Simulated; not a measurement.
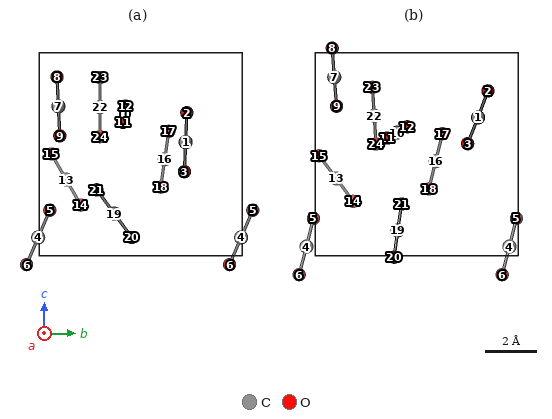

The structure of an amorphous cell of composition CO2 before (left) and after (right) a relaxation, at one scale.

A ball-and-stick model of the cell of the calculation, seen along the a axis.

The cell holds 8 CO2. The run prepares the start of a later molecular dynamics calculation, from a guessed geometry.

The calculation used DFT LDA, scalar-relativistic, plane waves, PAW.

Input file:
```yaml
crystal:
  lattice:
    - [8.08248, 0.0, 0.0]
    - [0.0, 8.08248, 0.0]
    - [0.0, 0.0, 8.08248]
  atoms:
    - { symbol: C, position: [0.7598634, 0.7217005, 0.5586151] }
    - { symbol: O, position: [0.7511545, 0.7276119, 0.7040635] }
    - { symbol: O, position: [0.7685724, 0.7157891, 0.4131667] }
    - { symbol: C, position: [0.357081, 0.9952218, 0.0893909] }
    - { symbol: O, position: [0.3647744, 1.0524841, 0.2232858] }
    - { symbol: O, position: [0.3493876, 0.9379595, -0.0445041] }
    - { symbol: C, position: [0.7003682, 0.094895, 0.735132] }
    - { symbol: O, position: [0.6861928, 0.0880903, 0.8801105] }
    - { symbol: O, position: [0.7145436, 0.1016996, 0.5901534] }
    - { symbol: C, position: [0.7324193, 0.4194714, 0.6963615] }
    - { symbol: O, position: [0.8724918, 0.4130362, 0.6563079] }
    - { symbol: O, position: [0.5923467, 0.4259066, 0.7364152] }
    - { symbol: C, position: [0.0166888, 0.1329605, 0.3746013] }
    - { symbol: O, position: [0.004754, 0.2053383, 0.2485654] }
    - { symbol: O, position: [0.0286236, 0.0605827, 0.5006371] }
    - { symbol: C, position: [0.0837265, 0.6188201, 0.4746547] }
    - { symbol: O, position: [0.1280446, 0.6388038, 0.6121414] }
    - { symbol: O, position: [0.0394084, 0.5988365, 0.337168] }
    - { symbol: C, position: [0.6553217, 0.3701738, 0.2067472] }
    - { symbol: O, position: [0.650209, 0.4564202, 0.0892676] }
    - { symbol: O, position: [0.6604344, 0.2839274, 0.3242267] }
    - { symbol: C, position: [0.2321023, 0.2999979, 0.7315498] }
    - { symbol: O, position: [0.2318824, 0.2999657, 0.8773784] }
    - { symbol: O, position: [0.2323222, 0.3000301, 0.5857213] }
basis:
  ecutwfc: 420.0
kpoints:
  mp_grid: { grid: [1, 1, 1] }
hamiltonian:
  xc: lda
scf:
  occupations: { method: fermi_dirac, width: 0.05 }
  lower_state_search: "off"
relax:
  f_tol: 0.3
  max_steps: 15
  adjacent_minimum: "off"
```

Command:
```bash
dft run input.yaml --threads 1 --pin off --max-ram 3072MiB --backend cpu --events-out ev --progress --plain --runs-dir out
```

Q: Summarise the run.

A: The relaxation stopped without meeting its thresholds, so the last structure isn't shown to be converged. It used up its limit of 15 steps. O2 moves most: 1.60 Å along [1 1 1]. By element the largest moves are O 1.60 Å, C 1.36 Å. The lattice vectors keep their values. Among the contacts that change: C10–O11 1.179 → 1.161 Å, C19–O20 1.179 → 1.169 Å. After 14 geometry steps the energy has fallen by 46.8 meV per atom. The largest force component goes from 2 to 0.95 eV/Å. The forces were under the threshold at step 3 (counted from 0), but the run went on from there. The run took 47 s on 1 thread of Arm Neoverse V1, on a shared host, peak memory 0.43 GiB.

Limits of the set-up: the periodic images lie only 8.1 Å apart, so the values are limited by the cell's size.
